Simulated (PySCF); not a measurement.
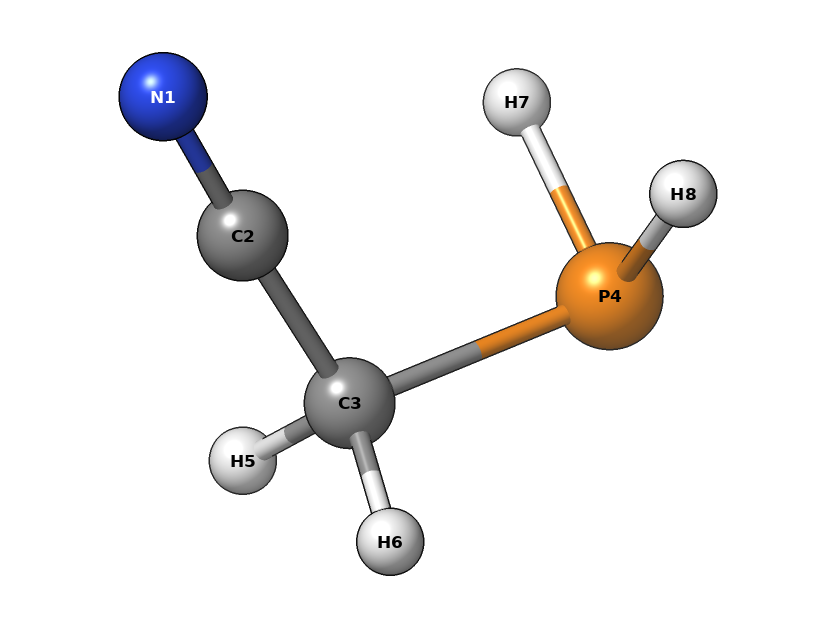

Computed geometry: GFN2-xTB optimisation. No frequency run is at hand to confirm it as a minimum. Properties computed with B3LYP/pcJ-1 indirect spin-spin coupling, non-relativistic, gas phase (PySCF 2.14.0). Isotopes: 13C, 1H, 15N, 31P.

Give the spin–spin coupling constants of these pairs, with the number of bonds between them: C2/H5, C3/H8, H7/H8, C2/H8, H6/H7.

| pair | bonds apart | J (Hz) |
| --- | --- | --- |
| C2, H5 | 2 | −8.8 |
| C3, H8 | 2 | −1.1 |
| H7, H8 | 2 | −13.3 |
| C2, H8 | 3 | 4.7 |
| H6, H7 | 3 | 15.0 |

The geometry is semi-empirical. Around P such bond lengths and angles can be off by a tenth of an ångström or more and by several degrees, and values that hang on the shape move with them.

Time and hardware: the B3LYP/pcJ-1 indirect spin-spin coupling run behind this (8 atoms in its input) took 34 s of wall time on one thread (processor not recorded).
